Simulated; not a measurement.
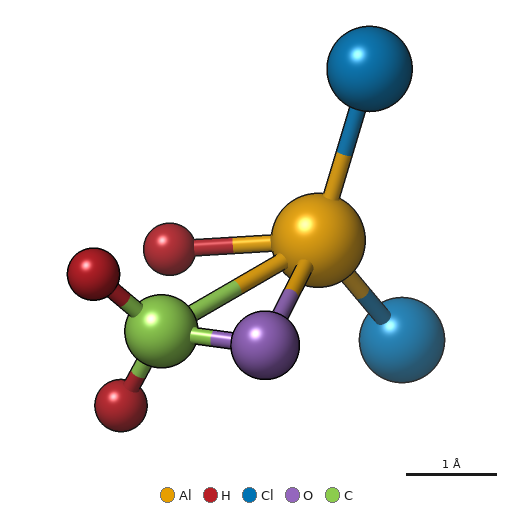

The structure as it stands in the input.

Input file:

```yaml
crystal:
  periodic: [false, false, false]
  atoms:
    - {symbol: Al, position_ang: [-0.839504, 0.619367, -0.395272]}
    - {symbol: H, position_ang: [-0.474950, -0.535290, 0.759945]}
    - {symbol: Cl, position_ang: [-1.940681, -0.228623, -1.948933]}
    - {symbol: Cl, position_ang: [-1.280796, 2.448063, 0.500972]}
    - {symbol: O, position_ang: [1.213258, 0.308208, -0.613802]}
    - {symbol: C, position_ang: [0.994610, -0.569766, 0.310622]}
    - {symbol: H, position_ang: [0.951924, -1.648026, 0.047606]}
    - {symbol: H, position_ang: [1.376139, -0.393734, 1.338762]}
basis:
  gaussian: {orbitals: def2-SVP}
hamiltonian: {xc: pbe0, dispersion: d4}
saddle:
  f_tol: 0.04
  max_steps: 70
  order_check: false
  mode_guess:
    - [0.7654, 0.5409, -0.7950]
    - [1.1739, -0.7124, 0.3980]
    - [0.0000, 0.0000, 0.0000]
    - [0.0000, 0.0000, 0.0000]
    - [-0.9833, 0.1490, 0.1047]
    - [-0.9561, 0.0224, 0.2923]
    - [0.0000, 0.0000, 0.0000]
    - [0.0000, 0.0000, 0.0000]
```

What the program printed (its end):

```
mean field -34750.64840556 eV, -1277.0627740689 hartree, gradient 1.3e-6 eV, S^2 0.000000; 0 other end points of the search recorded, 0 dependent functions left out
the calculation of the forces begins
reference -34750.64843916 eV, -1277.0627753035 hartree; 32, 32 occupied and 65, 65 virtual orbitals, 975 factors
these checks for a lower state are left out or cut short: stability, starts, cluster_reference, orbital_swaps, neighbouring_geometries, increment
975 factors; integrals over basis functions are off by at most 5.5e-4 eV
mean field -34750.65220073 eV, -1277.0629135388 hartree, gradient 1.3e-6 eV, S^2 0.000000; 0 other end points of the search recorded, 0 dependent functions left out
the calculation of the forces begins
reference -34750.65223435 eV, -1277.0629147742 hartree; 32, 32 occupied and 65, 65 virtual orbitals, 975 factors
these checks for a lower state are left out or cut short: stability, starts, cluster_reference, orbital_swaps, neighbouring_geometries, increment
975 factors; integrals over basis functions are off by at most 5.6e-4 eV
mean field -34750.65225283 eV, -1277.0629154533 hartree, gradient 1.5e-6 eV, S^2 0.000000; 0 other end points of the search recorded, 0 dependent functions left out
the calculation of the forces begins
reference -34750.65228645 eV, -1277.0629166890 hartree; 32, 32 occupied and 65, 65 virtual orbitals, 975 factors
saddle step  53: F+E_penalty+E_count = -34750.75229201 eV  max|allowed force component| = 3.635e-2 eV/Å  curvature = +0.0085 eV/Å²  mode residual = 1.15e-1 eV/Å²  Δτ_max = 0.0291 Å  (21 rotations, 29 force calls, 443 SCF iters)  cluster: 3 rotations left out, max|force component along them| = 2.948e-8 eV/Å
Error: the saddle search stopped after 53 steps at a force within `saddle.f_tol`, on a geometry that it can call neither a saddle nor a minimum. The deciding curvature is +0.008 ± 0.063 eV/Å² (`saddle.curvature_tol` = 5.0e-2) with a residual of 1.15e-1 eV/Å² (`saddle.rotation.residual_tol` = 1.0e-1); the other curvature read beside it is +0.017 ± 0.093 eV/Å². A curvature within its tolerance of zero comes of noisy forces (tighten `saddle.dr2_threshold` and, under a hybrid functional on plane waves, `saddle.exx_energy_threshold`; in a Gaussian basis set `accuracy: high`), of a flat stretch of a valley (tighten `saddle.f_tol`), or of solves that end off the electron count, as they can under `cold` smearing where the levels leave a gap (set `scf.occupations.method` to `fixed`, `gaussian`, `fermi_dirac` or, not under a hybrid functional, `methfessel_paxton`). For a residual above its tolerance raise `saddle.rotation.max_rotations` and `saddle.rotation.max_unguided_rotations`, or loosen `saddle.rotation.residual_tol` where the forces' noise keeps it out of reach. The ± is a reading's asymmetry, taken as the error of a positive curvature. Such a curvature stays undecided where it or the other curvature read, less its own ±, is not over `saddle.curvature_tol`. A negative one must be confirmed at half of `saddle.amplitude`, with the atoms moved between the exchange–correlation grid's points (not under `hamiltonian.xc: hf`) and by an estimate at the nearby stationary point. Where `saddle.amplitude` is far under its default, raise it towards the default first. Otherwise see `saddle.amplitude`. From 33 of its steps this search moved with no negative curvature along its mode to follow. A search started from a geometry of this one does not count those moves and, where it converges, warns only of its own
F+E_penalty+E_count at the last step = -34750.75229201 eV
to start another search from the last step: its geometry and its mode (saddle.mode_guess, Cartesian):
  atoms:
    - { symbol: Al, position_ang: [-3.19376927, 1.08101347, -0.20515523] }
    - { symbol: H, position_ang: [-4.23728425, 0.44890281, 0.78136095] }
    - { symbol: Cl, position_ang: [-2.75691424, 0.19560543, -2.04927249] }
    - { symbol: Cl, position_ang: [-2.16524562, 2.83900319, 0.27047215] }
    - { symbol: O, position_ang: [3.11692360, -0.27152593, -0.52091106] }
    - { symbol: C, position_ang: [3.08849632, -1.14046887, 0.30002161] }
    - { symbol: H, position_ang: [2.78449652, -2.18973885, 0.05200141] }
    - { symbol: H, position_ang: [3.36329695, -0.96259226, 1.37138266] }
  mode_guess:
    - [0.12117269, -0.06658715, 0.01139411]
    - [-0.25277289, 0.18220238, -0.22364567]
    - [0.30977918, -0.16194954, 0.10099346]
    - [0.43609662, -0.31329813, 0.24455806]
    - [-0.49116990, 0.06884625, -0.06855295]
    - [-0.15349841, 0.09119685, -0.03425499]
    - [-0.09150366, 0.04379008, 0.08345166]
    - [0.12189638, 0.15579924, -0.11394369]
```

The run did not converge.

Time and hardware: the run behind this (8 atoms in its input) lasted 3.2 min of wall time on 4 threads (processor not recorded). The program was a development build.
